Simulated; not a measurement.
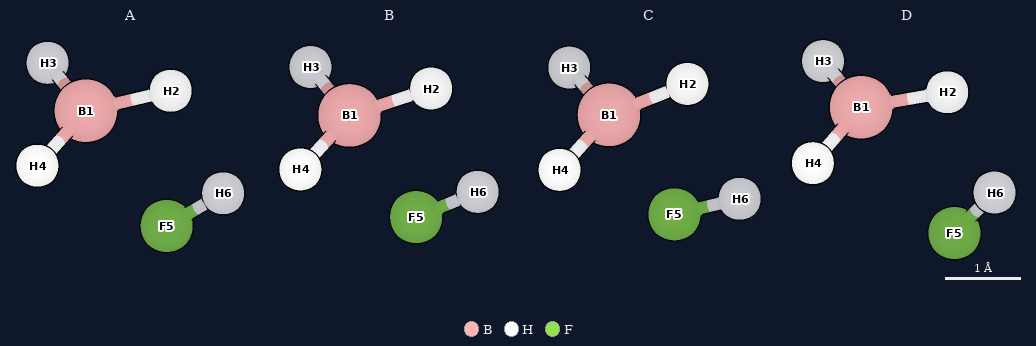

4 geometries from one relaxation of BH$_{4}$F, in shuffled order. A ball-and-stick model, seen from a free direction.

The run was meant to prepare an end point of a later path (reaction) calculation, from a guessed geometry; whether the relaxed structure still is that end point isn't judged here.

The calculation used RKS r2SCAN/def2-SVP. Set-up: no spin polarisation; force threshold 0.03 eV/Å; at most 50 steps.

Q: Order the frames from highest to lowest energy.

A: D, A, B, C. They are steps 0, 1, 2, 8, at +0.145 eV, +0.104 eV, +0.021 eV relative to the last. Over 8 geometry steps the energy falls by 0.145 eV. The largest force component goes from 0.35 to 0.0021 eV/Å. F5 moves most after the best rigid fit: 0.43 Å. Largest moves by element: F 0.43 Å, B 0.16 Å, H 0.15 Å. Some distances before and after: B1–F5 2.511 → 1.932 Å, B1–H2 1.202 → 1.215 Å, F5–H6 0.927 → 0.932 Å. The run took 14 s on 1 thread of Arm Neoverse V1, with other jobs on the host, peak memory 0.11 GiB.
